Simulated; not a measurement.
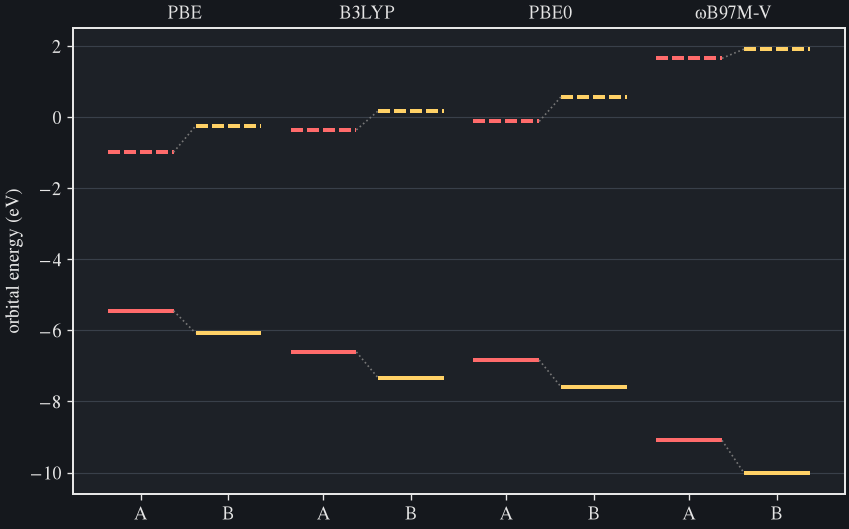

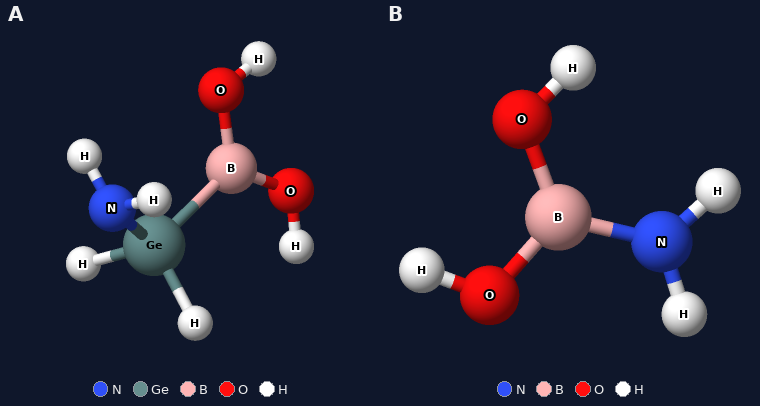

One change: A, BGeNH₆O₂ (SMILES [NH2][GeH2][B](O)O), becomes B, BNH₄O₂ (SMILES NB(O)O). GeNH₄ (bound through Ge) on B is replaced by NH₂. HOMO (solid) and LUMO (dashed) computed in def2-TZVPP at PBE0-D4/def2-TZVP geometries, both minima by their frequencies, gas phase. Empty levels above zero depend strongly on the basis.

> What does the change do to HOMO and LUMO?

PBE: the HOMO falls by 0.62 eV, the LUMO rises by 0.73 eV, and the separation goes from 4.46 to 5.82 eV. B3LYP: the HOMO falls by 0.74 eV, the LUMO rises by 0.54 eV, and the separation goes from 6.25 to 7.52 eV. PBE0: the HOMO falls by 0.76 eV, the LUMO rises by 0.69 eV, and the separation goes from 6.72 to 8.17 eV. ωB97M-V: the HOMO falls by 0.91 eV, the LUMO rises by 0.26 eV, and the separation goes from 10.75 to 11.92 eV.

> Do the functionals agree on the effect?

They agree on the direction for both levels; the HOMO shift lies between −0.91 and −0.62 eV and the LUMO shift between 0.26 and 0.73 eV, while the separations themselves differ by up to 6.3 eV between functionals.

Known limits of this run: one conformer of each flexible molecule.
